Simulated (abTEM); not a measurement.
# Intensity of 110 against tilt in SiO₂

SiO₂ (space group P4₁2₁2, No. 92); a = 5.056 Å and c = 7.058 Å. A beam of 200 keV electrons is tilted in steps through the Bragg condition of 110 (1.0 on the axis, a tilt of 3.51 mrad), in a multislice simulation (abTEM) with the atoms at rest. It is also turned 37 mrad off the zone axis [001], so that at the Bragg condition 92 % or more of the intensity stays in the row of reflections through the direct beam and 110.

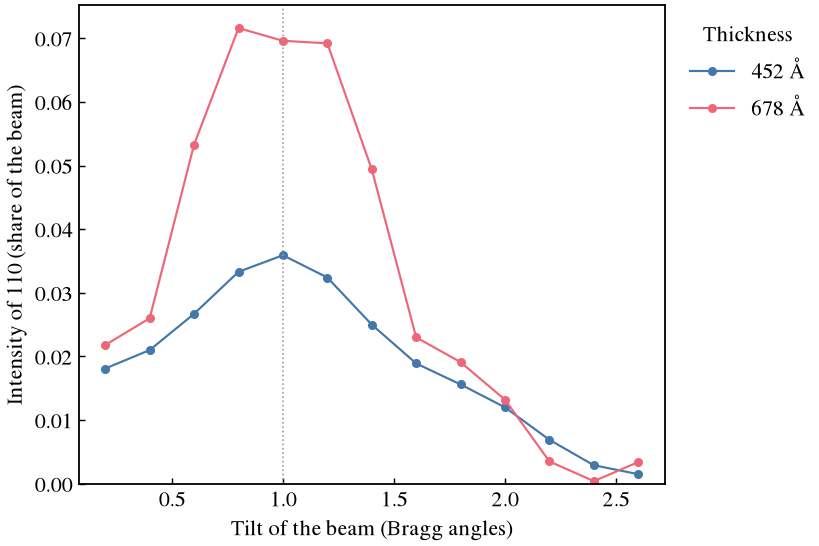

Behind 452 Å the curve is a single broad hump of 3.6 %. Behind 678 Å the highest value shown is 7.2 %, at 0.8 Bragg angles. The potential includes the change by bonding. With free atoms alone the curve for 678 Å would differ by up to 10 % of its highest value; such differences let electron diffraction measure bonding.

Cost of the run (abTEM, rocking curves, SiO2): 83 s of wall time on 1 thread of Arm Neoverse N1, shared host.
